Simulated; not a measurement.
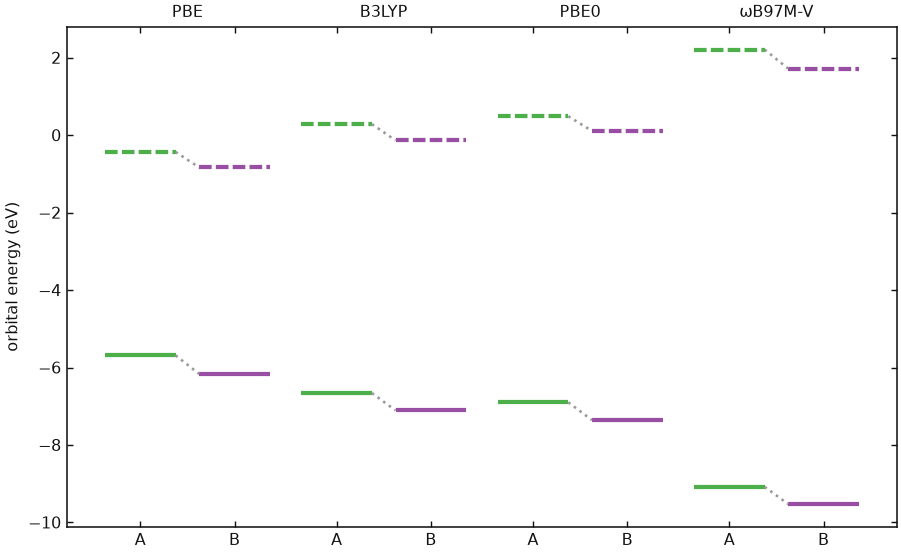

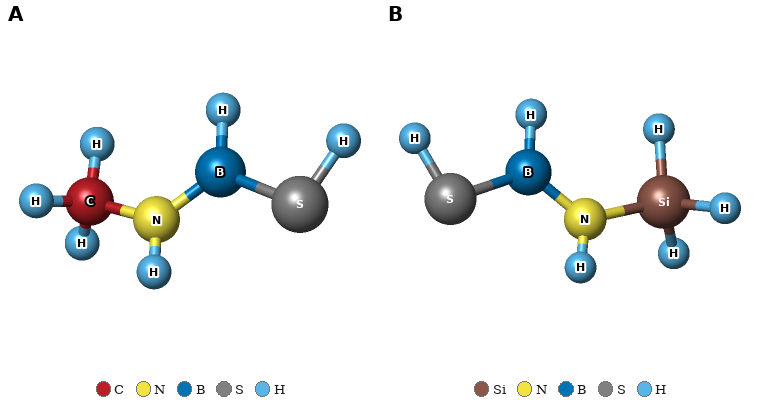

One change: A, CH₆BNS (SMILES CNBS), becomes B, BSiNH₆S (SMILES [SiH3]NBS). CH₃ on N is replaced by SiH₃. HOMO (solid) and LUMO (dashed) computed in def2-TZVPP at PBE0-D4/def2-TZVP geometries, both minima by their frequencies, gas phase. Empty levels above zero depend strongly on the basis.

Question: What does the change do to HOMO and LUMO?

Answer: PBE: the HOMO falls by 0.48 eV, the LUMO falls by 0.40 eV, and the separation goes from 5.25 to 5.33 eV. B3LYP: the HOMO falls by 0.45 eV, the LUMO falls by 0.42 eV, and the separation goes from 6.94 to 6.97 eV. PBE0: the HOMO falls by 0.46 eV, the LUMO falls by 0.38 eV, and the separation goes from 7.39 to 7.47 eV. ωB97M-V: the HOMO falls by 0.44 eV, the LUMO falls by 0.49 eV, and the separation goes from 11.29 to 11.25 eV.

Question: Do the functionals agree on the effect?

Answer: They agree on the direction for both levels; the HOMO shift lies between −0.48 and −0.44 eV and the LUMO shift between −0.49 and −0.38 eV, while the separations themselves differ by up to 6.0 eV between functionals.

Caveats: one conformer of each flexible molecule.
